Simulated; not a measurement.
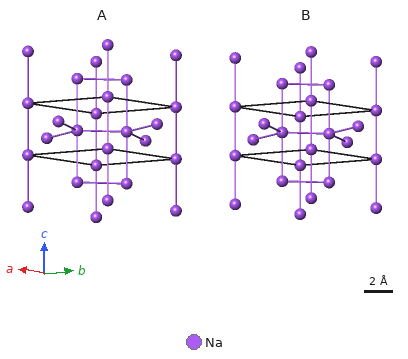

Two geometries of a crystal of Na (built on the omega_191 type), drawn at one scale. One is the start of a relaxation, the other its converged end. The picture is a ball-and-stick view of the cell of the calculation, seen from a free direction.

Level of theory: DFT PBEsol, scalar-relativistic, plane waves, PAW. Settings: plane-wave cutoff 420 eV; k-point mesh 9 × 9 × 12; occupations gaussian; smearing width 0.1 eV; no spin polarisation; cell and atoms relaxed; force threshold 0.01 eV/Å; at most 80 steps.

> Which geometry has the lower energy?

Structure B is the relaxed one. Case: omega type (P6/mmm, No. 191). No atom moves by more than 0.005 Å relative to the cell. The drawn cell changes as follows: a = b 6.236 → 5.940 Å (−4.8 %), c 3.823 → 3.597 Å (−5.9 %); the volume changes by −14.6 %. Some distances before and after: Na–Na 3.823 → 3.597 Å, Na–Na 3.600 → 3.429 Å. The space group stays P6/mmm (No. 191). The energy falls by 20.8 meV per atom in 2 accepted moves (3 points after the start). All forces vanish by symmetry, so only the cell relaxes. Pressure: −0.92 GPa at the start and −0.02 GPa at the end. At 1 point the geometry stayed and the basis and grid were re-selected for the new cell (energy shift of 0.1 meV per atom at most each time). The run took roughly 15 core-seconds on a shared host.
